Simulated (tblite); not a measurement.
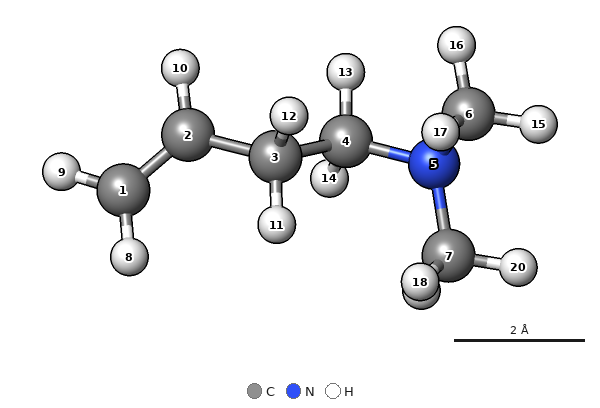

The starting structure (ball-and-stick view, seen at a tilt; atoms are numbered from 1 in the order of the input).

# C6H13N: molecular dynamics

System: C6H13N, SMILES C=CCCN(C)C.
Method: GFN2-xTB Langevin dynamics, gas phase (tblite 0.8.0).

Log:
```
t/fs     T/K      E/eV
    0.0   492.8   -608.43638
   25.0   405.4   -607.54653
   50.0   446.9   -607.42981
   75.0   466.4   -607.33966
  100.0   454.0   -607.47117
  125.0   470.0   -607.32415
  150.0   534.0   -607.22242
  175.0   429.1   -606.93119
  200.0   535.1   -607.31788
  225.0   420.3   -607.17576
  250.0   533.8   -607.03856
  275.0   578.9   -607.13337
  300.0   592.1   -606.62645
  325.0   701.1   -607.05336
  350.0   648.8   -607.11507
  375.0   448.5   -606.79395
  400.0   541.5   -607.02385
  425.0   551.3   -607.20401
  450.0   338.3   -606.62651
  475.0   418.9   -607.19198
  500.0   478.5   -607.32943
  525.0   460.9   -607.41107
  550.0   558.3   -607.35951
  575.0   591.0   -607.39885
  600.0   631.5   -607.10859
  625.0   571.9   -607.15445
  650.0   653.7   -606.97770
  675.0   752.1   -607.03638
  700.0   594.4   -606.66048
  725.0   534.0   -606.52041
  750.0   591.2   -606.94100
  775.0   614.2   -607.17229
  800.0   620.9   -607.49559
  825.0   470.1   -607.01519
  850.0   627.8   -607.35711
  875.0   572.8   -607.06488
  900.0   548.6   -607.15196
  925.0   563.8   -607.03395
  950.0   532.3   -606.87282
  975.0   510.9   -607.15337
 1000.0   681.9   -607.25850
```

Trajectory as extended XYZ (Å, eV, eV/Å), 11 of the 41 frames kept, from step=0 to step=40:
```
20
Properties=species:S:1:pos:R:3:forces:R:3 step=0 time_fs=0.0 energy=-608.43638 temperature=492.8
C     3.2680   -0.3364   -0.1108    0.0017   0.0029  -0.0037
C     2.2487    0.1277    0.5879   -0.0053   0.0008  -0.0003
C     0.8997    0.4243    0.0238   -0.0058   0.0012   0.0019
C    -0.1722   -0.4527    0.7088   -0.0003  -0.0038   0.0016
N    -1.5277   -0.3227    0.2204    0.0027  -0.0006   0.0022
C    -2.0984    0.9928    0.4037    0.0036  -0.0001  -0.0006
C    -1.7229   -0.8094   -1.1271    0.0001   0.0011   0.0018
H     3.1917   -0.5177   -1.1707   -0.0005  -0.0088  -0.0012
H     4.2229   -0.5472    0.3396    0.0025   0.0005   0.0030
H     2.3521    0.3017    1.6518    0.0005   0.0049  -0.0047
H     0.8973    0.2388   -1.0515    0.0075  -0.0027   0.0031
H     0.6598    1.4769    0.1975   -0.0079  -0.0011  -0.0031
H    -0.1866   -0.2186    1.7781   -0.0066  -0.0051  -0.0037
H     0.1134   -1.5031    0.6003    0.0028   0.0016   0.0002
H    -3.1727    0.9344    0.2269    0.0018  -0.0011   0.0019
H    -1.9337    1.3165    1.4303   -0.0007  -0.0038  -0.0036
H    -1.6811    1.7497   -0.2782   -0.0017   0.0032   0.0026
H    -1.2944   -0.1516   -1.8984    0.0053   0.0024  -0.0037
H    -1.2754   -1.7974   -1.2211    0.0030   0.0035   0.0027
H    -2.7936   -0.8956   -1.3144   -0.0025   0.0049   0.0035
20
Properties=species:S:1:pos:R:3:forces:R:3 step=4 time_fs=100.0 energy=-607.47117 temperature=454.0
C     2.9442   -0.3878    0.4470    0.0493  -0.9903  -0.0593
C     2.0926    0.4750    0.9333    1.0994   0.2536   2.2985
C     0.7946    0.5686    0.3028   -0.7790   0.8248  -2.2438
C    -0.3274   -0.2680    0.9554   -0.1774  -0.0413  -0.4754
N    -1.6748   -0.3545    0.2665    1.1346   1.2971  -0.0374
C    -2.4155    0.9155    0.5268    1.1149  -0.7957  -0.0308
C    -1.5795   -0.7090   -1.1967    0.2876   2.8992   0.9865
H     2.6804   -1.0456   -0.3482   -0.0671  -0.0986  -0.6463
H     3.8196   -0.6687    0.9375    1.3957   0.0153   0.5221
H     2.4251    0.9971    1.8725   -0.8550  -0.1551  -1.0361
H     1.0540    0.1842   -0.7248   -0.9154   0.1709   0.5753
H     0.5305    1.6171    0.1470   -0.4245   0.0934   0.2573
H    -0.4090    0.1294    1.9914   -0.5227  -0.4540  -0.6341
H     0.1197   -1.2665    0.9908   -0.4743  -0.1982   0.1696
H    -3.3871    0.8522    0.1417   -1.4369  -0.4250  -0.6462
H    -2.4948    1.0420    1.5846   -0.0554  -0.2265   0.8415
H    -2.0328    1.8727    0.1790    0.7651  -0.0725  -0.5611
H    -0.8783    0.0077   -1.6983   -0.4884  -0.0788   0.1071
H    -1.1006   -1.6316   -1.3326   -0.0644  -1.4695   0.0956
H    -2.5526   -0.5638   -1.6952    0.4138  -0.5487   0.5171
20
Properties=species:S:1:pos:R:3:forces:R:3 step=8 time_fs=200.0 energy=-607.31788 temperature=535.1
C     2.6603   -0.5784    0.9937    2.4609  -1.5409  -1.1832
C     1.9087    0.2808    1.5899   -2.5634   0.4475   3.6145
C     0.5910    0.6399    0.9714    0.5562   3.0902  -1.0718
C    -0.3857   -0.5317    0.9335    0.0853   0.4750   2.5742
N    -1.5102   -0.3249    0.1394   -1.6242  -0.6963  -0.2707
C    -2.2855    0.8731    0.2300    1.4774   1.3804   0.5024
C    -1.4854   -0.8079   -1.1837   -0.2409  -2.1771  -0.9111
H     2.4357   -0.6686   -0.0718    0.5269  -0.4518   0.2301
H     3.5686   -1.1171    1.3948   -1.2089   0.8936  -0.4973
H     1.8578    0.4180    2.7462    0.6726  -0.0367  -1.9439
H     0.7816    1.0583   -0.0884   -0.2505  -0.9712   1.0558
H     0.1557    1.5765    1.4753    0.3167  -1.4339  -0.2823
H    -0.7543   -0.7152    2.0075    0.4107   0.3155  -0.8645
H     0.1386   -1.4360    0.6860    0.1549  -0.3801  -0.5211
H    -3.3073    0.7178    0.0140   -0.9444  -0.3597  -1.1024
H    -2.3712    1.2874    1.2307    0.6673  -0.1758   0.4890
H    -1.7886    1.6721   -0.3909   -0.8338  -0.2785   0.1674
H    -0.8350   -0.3045   -1.8849    0.2665   0.5006  -0.3051
H    -1.2474   -1.9015   -1.2578    0.5630   0.6167   0.5718
H    -2.4912   -0.8772   -1.5746   -0.4923   0.7824  -0.2518
20
Properties=species:S:1:pos:R:3:forces:R:3 step=12 time_fs=300.0 energy=-606.62645 temperature=592.1
C     3.0776   -0.6469    1.7186   -0.5158  -0.6702  -1.1689
C     1.9077   -0.0049    1.8976   -0.0710  -0.8609   3.4026
C     0.8116    0.2710    0.8863   -0.1996   1.5353   0.7039
C    -0.5303   -0.3345    1.3356   -1.0440  -0.5718  -1.3615
N    -1.6795   -0.2567    0.3175    1.6435   0.3576  -1.1072
C    -2.3989    1.0004    0.5174   -1.3734  -1.2960   1.4063
C    -1.2628   -0.4897   -1.1645   -1.8450  -0.7241   2.2441
H     3.2132   -0.9717    0.6363    0.4942   0.4685   1.3927
H     3.8749   -1.0463    2.4606   -1.8199   1.1310  -1.2545
H     1.5723    0.1163    3.0888    0.7460   0.2654  -2.9475
H     1.0616   -0.2711   -0.0304    0.1923   0.7700  -0.0901
H     0.6080    1.4293    0.7582    0.8195  -2.0333  -0.0720
H    -0.9551    0.0387    2.2779    0.4403  -0.0059  -0.3128
H    -0.3161   -1.3902    1.4557   -0.2427  -0.4636   0.1471
H    -2.4917    1.7121   -0.2572    0.0265   0.2398  -1.2199
H    -3.4287    0.8160    0.9730    0.7095  -0.2279  -1.0196
H    -1.9359    1.4742    1.3322    0.8151   1.1787   0.9709
H    -0.8506    0.3843   -1.6264    0.1233   0.5784  -0.1696
H    -0.4783   -1.2694   -1.1124   -0.9528   0.1352  -0.4437
H    -2.2644   -0.7750   -1.7018    2.0538   0.1939   0.8997
20
Properties=species:S:1:pos:R:3:forces:R:3 step=16 time_fs=400.0 energy=-607.02385 temperature=541.5
C     3.0299   -1.1213    1.7455    4.1799  -2.4662   0.3295
C     1.9128   -0.5196    1.9886   -0.5334   0.5744   1.6035
C     1.0029   -0.0984    0.9162   -0.7327   0.6262  -1.1607
C    -0.3443   -0.6283    1.3333   -0.9367  -0.8779   2.4412
N    -1.5936   -0.2881    0.6974    0.7277  -0.5029  -0.7225
C    -1.9637    1.0897    0.8993   -0.8626  -0.2257   1.9322
C    -1.6167   -0.7363   -0.6978    0.5199   1.9640   1.1283
H     3.4874   -1.5373    0.8048   -1.1040   1.1448   0.5038
H     3.8037   -1.4343    2.5443   -1.6345   0.5625  -0.7149
H     1.5886   -0.4353    3.0815    0.4243   0.4296  -1.6029
H     1.3194   -0.5592   -0.0446   -0.0932   0.4181   0.4701
H     0.8613    0.9902    0.7725    0.7056  -0.2481   0.1397
H    -0.5246   -0.3219    2.4077    0.2639  -0.0392  -0.6735
H    -0.1579   -1.7101    1.4572   -0.8462  -0.0755  -0.5805
H    -1.0973    1.4909    1.4942   -1.3930   0.7225  -0.6780
H    -2.2102    1.5732   -0.0393    0.3838   0.4090   0.1431
H    -2.9734    1.0962    1.5462    1.9852   0.1747  -0.9973
H    -0.7377   -0.3787   -1.2706   -0.2474  -0.6456   0.1359
H    -1.7818   -1.7432   -0.5385    0.2636  -2.2352  -0.8011
H    -2.4821   -0.2867   -1.0965   -1.0702   0.2907  -0.8959
20
Properties=species:S:1:pos:R:3:forces:R:3 step=20 time_fs=500.0 energy=-607.32943 temperature=478.5
C     3.2378   -1.2423    1.4302    0.3058  -0.5387  -0.6310
C     2.0920   -0.6347    1.7619    2.8286   0.6235   1.3977
C     0.9384   -0.5938    0.9036   -1.5763  -1.3475  -2.0985
C    -0.3452   -0.7547    1.6386   -2.1699   2.8093   1.3606
N    -1.6066   -0.1648    1.0053    1.6858  -2.0720   0.0893
C    -1.6589    1.2647    0.9626   -0.8254   0.4564  -0.4039
C    -1.8271   -0.8042   -0.3077   -0.0869   0.9420  -0.4283
H     3.3648   -2.0621    0.6641   -0.6121   1.3005   0.5769
H     4.2125   -0.9544    1.8181   -0.4649  -0.3394   0.6005
H     2.1321    0.0391    2.7181   -0.3027  -0.9095  -1.9324
H     0.8064   -1.4237    0.1696    1.2979   0.1463   0.1380
H     0.9497    0.2740    0.2477    0.1020   0.5934   0.3136
H    -0.2251   -0.2112    2.6208   -0.4728  -0.6110  -0.5653
H    -0.5271   -1.7932    1.7941   -0.3553  -0.6119   0.3984
H    -1.8464    1.7469    1.9500    0.8115  -0.6264  -0.4353
H    -0.7795    1.6606    0.4141   -0.4135   0.4198   0.3911
H    -2.5983    1.5157    0.4223    0.6374  -0.0247  -0.1247
H    -1.3121   -0.3483   -1.2269   -0.1414  -0.2329   1.2425
H    -1.5614   -1.8674   -0.2943   -0.2453   0.3798   0.2176
H    -2.8940   -0.6643   -0.5024   -0.0027  -0.3570  -0.1068
20
Properties=species:S:1:pos:R:3:forces:R:3 step=24 time_fs=600.0 energy=-607.10859 temperature=631.5
C     3.2062   -1.8904    1.5179    0.0740  -0.8025   0.1357
C     2.2671   -1.0215    1.8646   -0.6487   0.5887   0.5631
C     0.9912   -0.7939    1.0809   -0.3652   1.3975   1.0352
C    -0.4005   -0.9730    1.9196    2.9663  -1.0849  -0.0886
N    -1.5074   -0.3216    1.4179   -0.6753   2.4159  -0.1678
C    -1.4802    1.1388    1.6146   -1.6811   0.7591   0.4338
C    -2.1101   -0.5835    0.1611    0.2691  -3.4240  -0.4235
H     3.1418   -2.6512    0.6946   -0.1616   1.1621   0.8076
H     4.0812   -2.0128    2.1515   -0.0894   0.0848  -0.2822
H     2.3962   -0.3182    2.7771   -0.0924  -1.2947  -1.5218
H     1.0267   -1.4201    0.1480   -0.3230   1.0818   0.8108
H     0.9367    0.3550    1.0071    0.3229  -1.5364  -1.0502
H    -0.2155   -0.5834    2.9254    0.1061   0.1015  -0.0341
H    -0.5176   -2.0367    2.0543   -0.5654  -0.5448  -0.2258
H    -0.8136    1.5083    2.4310   -0.8450  -0.5962  -0.5345
H    -1.4016    1.8439    0.7817    1.3968  -0.6500  -0.7722
H    -2.5677    1.3838    1.7531    0.5066  -0.1267   1.2637
H    -1.4927   -0.6090   -0.7310    0.6841   0.3707  -0.1669
H    -2.5892   -1.6070    0.1544    0.5682   0.3844   0.3484
H    -2.9284    0.0162   -0.0280   -1.4468   1.7137  -0.1307
20
Properties=species:S:1:pos:R:3:forces:R:3 step=28 time_fs=700.0 energy=-606.66048 temperature=594.4
C     2.8482   -2.4832    1.3170   -0.2787  -0.1610  -0.9297
C     2.0636   -1.6076    1.9124   -1.0650   0.0092   1.0415
C     0.7921   -1.1581    1.2363   -1.3832   0.0703  -1.0876
C    -0.4303   -0.7403    2.1495    3.1747  -2.3542   1.5804
N    -1.2857    0.1276    1.6157   -4.4833   2.8226  -4.6455
C    -0.9597    1.5741    1.5287   -1.8634   0.1506   3.1622
C    -1.9571   -0.4498    0.3189    2.4074  -1.3705   2.5948
H     2.6669   -2.7102    0.2679   -0.1656   0.0674   0.1160
H     3.6492   -3.0824    1.6734    0.5271   0.2713   0.7460
H     2.1401   -1.3333    3.0129    0.0851  -0.3032  -1.5142
H     0.3622   -1.8792    0.4999    0.7039  -0.5953   0.8151
H     0.8112   -0.3352    0.5102    1.1613   0.6115   0.5207
H     0.0011   -0.2008    2.9771    0.3039  -0.1855   0.9915
H    -0.9888   -1.6485    2.4925    0.5440   0.4790   0.0184
H    -1.2054    1.9387    2.6318    0.8189  -0.5273  -1.3741
H     0.0726    1.8976    1.3679   -0.3244  -0.3397  -0.6161
H    -1.7717    2.1617    1.0427    1.0469  -0.8067  -0.5473
H    -1.4393   -0.0915   -0.5610   -0.0362  -0.1947  -0.1399
H    -1.8266   -1.5721    0.5173    0.0357   1.3732  -0.9088
H    -2.9998   -0.3618    0.2508   -1.2089   0.9832   0.1767
20
Properties=species:S:1:pos:R:3:forces:R:3 step=32 time_fs=800.0 energy=-607.49559 temperature=620.9
C     2.3199   -2.9839    1.6804    0.0070   0.5352   0.0959
C     1.8696   -1.9188    2.3083    0.0455  -0.4558  -0.0115
C     1.1041   -0.8032    1.7175    0.2598   1.6640   0.7577
C    -0.2224   -0.4919    2.4478   -0.2188   0.0032   1.1144
N    -1.1052    0.3955    1.7508   -1.1722  -2.4546  -0.7981
C    -0.8793    1.7782    1.7974    0.4533   0.0870   0.5506
C    -1.7935   -0.2445    0.5805    2.8143   2.0911  -0.1067
H     2.0550   -3.1111    0.6738    0.0532  -0.4671  -1.1111
H     3.0267   -3.6168    2.1566    0.0478  -0.6671   0.0638
H     2.1370   -1.8929    3.3451   -0.1122   0.7205   0.4871
H     0.8324   -0.8355    0.6666    0.4317  -0.6518  -0.1414
H     1.8005    0.0920    1.8398   -0.8329  -0.6495  -0.1761
H    -0.0678   -0.1487    3.4944    0.3507   0.5321  -0.5710
H    -0.8011   -1.3899    2.6670    0.0856  -0.5806  -0.5484
H    -1.0887    2.1073    2.8220   -0.2176   0.3914  -0.2108
H     0.1252    2.0724    1.5616    1.1402   0.1277  -0.0892
H    -1.4593    2.2311    1.0442   -1.1284   0.8168  -0.4467
H    -1.1972   -0.2031   -0.3659    0.1058   0.7819   0.1133
H    -1.7456   -1.2769    0.6998   -1.1561  -1.5780   0.8783
H    -2.6846    0.2978    0.3818   -0.9568  -0.2463   0.1501
20
Properties=species:S:1:pos:R:3:forces:R:3 step=36 time_fs=900.0 energy=-607.15196 temperature=548.6
C     1.8179   -3.4543    2.6229   -1.0110  -0.5840   0.1740
C     1.6043   -2.1416    2.7768    0.2328  -2.2908  -1.4911
C     0.7754   -1.2956    1.8798    0.9964   1.0359   1.8680
C    -0.3373   -0.7645    2.7868   -2.6061  -0.1380  -0.0129
N    -1.1507    0.3015    2.1254    0.9552   0.0543  -1.5178
C    -0.1849    1.3258    1.6582   -1.0382  -0.3555  -0.7303
C    -1.9861   -0.1282    0.9730   -1.4857   1.0784   0.6364
H     1.2395   -4.1156    1.9236    0.8350   0.9931   0.4367
H     2.4036   -4.0310    3.3545   -0.2624   0.4698  -0.4854
H     2.0965   -1.7133    3.5856    0.7087   1.1135   1.0122
H     0.2696   -1.8850    1.1522    0.1341  -0.2000  -0.9002
H     1.3591   -0.4319    1.5011   -0.1023  -0.8886  -0.0569
H    -0.2420   -0.4008    3.8626    0.8990  -0.3837  -1.4782
H    -0.9528   -1.6918    2.8553   -0.3541   0.7279   0.4198
H     0.3621    1.6700    2.4700    1.6790  -0.2177   1.6536
H     0.4436    1.0973    0.7722   -0.2713  -0.2817   0.4933
H    -0.6415    2.2505    1.4174   -1.4940   0.7695  -0.7565
H    -1.4732   -0.5676    0.1049   -0.0168  -0.7078   0.6871
H    -2.9244   -0.6596    1.3850    1.7804   0.1672  -0.7787
H    -2.4336    0.7834    0.4800    0.4213  -0.3618   0.8271
20
Properties=species:S:1:pos:R:3:forces:R:3 step=40 time_fs=1000.0 energy=-607.25850 temperature=681.9
C     1.8570   -3.9480    2.6663   -0.4800   1.4504  -2.2059
C     1.6573   -2.6078    2.6874   -0.1343  -1.5742  -0.3484
C     0.6661   -1.8412    1.8843    2.4244   2.6305  -0.9096
C    -0.0389   -0.7958    2.7661   -2.0061  -0.7947  -0.8843
N    -0.9512    0.0667    2.0129    0.9926  -0.2803   2.1726
C    -0.3561    1.2166    1.4738   -0.5609   1.6901  -0.7925
C    -1.8969   -0.5310    1.1523   -0.2014  -1.4759  -0.0784
H     1.4959   -4.5074    1.7215    0.3659   0.6125   1.9924
H     2.5526   -4.4252    3.3310   -0.1124  -0.0986  -0.1047
H     2.1095   -1.9746    3.4057    0.5429   0.0998   0.8637
H     0.1100   -2.5012    1.3115   -1.5019  -1.0377  -0.7513
H     1.1726   -1.0879    1.0325   -0.5429  -1.8739   1.8225
H     0.6645   -0.1737    3.2148    1.4306   1.0630   0.5709
H    -0.6249   -1.1794    3.6132   -0.0265  -0.6790  -0.2891
H     0.2868    1.7894    2.1408    0.4387  -0.6678   0.0323
H     0.0796    0.9972    0.4957    0.7010   0.2816  -0.1901
H    -1.1491    1.9593    1.2777   -0.1717  -0.1795  -0.1729
H    -1.6908   -0.2416    0.1138   -0.2940  -0.2483  -0.0721
H    -1.8297   -1.6639    1.2494   -0.4553   1.3836  -0.2015
H    -2.8626   -0.1565    1.4900   -0.4087  -0.3016  -0.4537
```

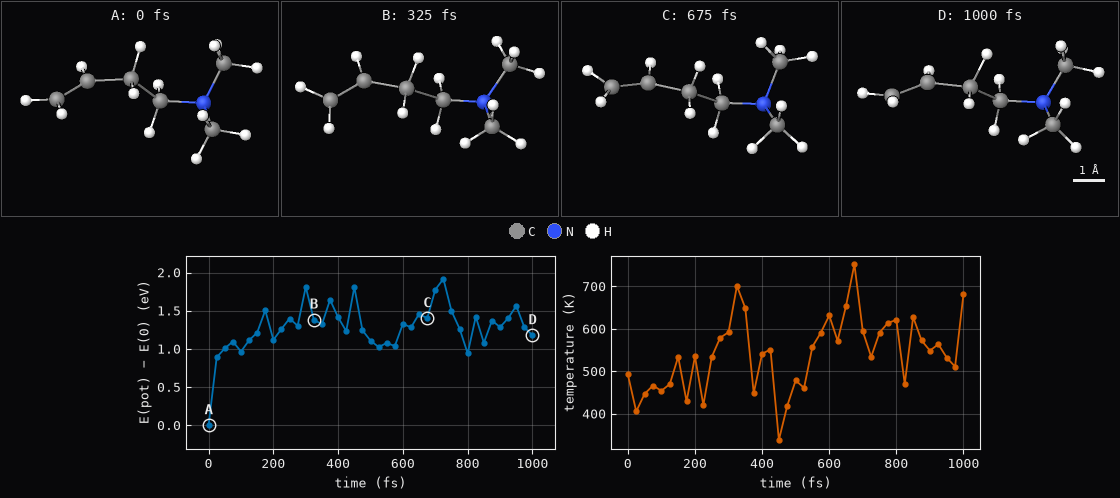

Frames of the molecular dynamics (ball-and-stick, seen at a tilt) above the curves, on which the letters mark them. The trajectory kept here has 41 frames over 1000 fs. The temperature starts at 493 K, ranges from 338 to 752 K and averages 579 K over the second half. The potential energy ends 1.178 eV above its first value. After an unweighted best fit of the last frame on the first, the root-mean-square displacement is 0.79 Å, and H17 has moved furthest (1.86 Å).

This output came from the following input.

Input:
```
{"job": {"kind": "md", "xc": "GFN2-xTB", "basis": "xTB", "temperature": 600, "steps": 2000, "every": 50}, "charge": 0, "multiplicity": 1}
C      3.267992    -0.336372    -0.110777
C      2.248699     0.127720     0.587905
C      0.899729     0.424306     0.023827
C     -0.172230    -0.452656     0.708819
N     -1.527707    -0.322674     0.220366
C     -2.098393     0.992803     0.403739
C     -1.722911    -0.809377    -1.127114
H      3.191723    -0.517659    -1.170676
H      4.222911    -0.547170     0.339562
H      2.352124     0.301716     1.651824
H      0.897335     0.238834    -1.051459
H      0.659800     1.476892     0.197453
H     -0.186609    -0.218630     1.778060
H      0.113431    -1.503085     0.600318
H     -3.172744     0.934395     0.226888
H     -1.933739     1.316478     1.430335
H     -1.681068     1.749702    -0.278164
H     -1.294428    -0.151600    -1.898425
H     -1.275414    -1.797360    -1.221127
H     -2.793649    -0.895586    -1.314391
```

The first line tells a small driver script what to run in tblite; the rest is the geometry in Å.

Launch command:
```bash
OMP_NUM_THREADS=1 python <driver script> task.json out
```

Key numbers:

| quantity | value |
| --- | --- |
| outcome | finished |
| mean temperature over the second half | 579 K |
| trajectory | 41 frames kept, 1000 fs |
| hardware | 1 CPU thread, shared host |
| wall time | 38 s |
| peak memory | 0.18 GiB |

Hardware used: one thread of Intel Xeon at 2.5 GHz. The machine was shared with other jobs.
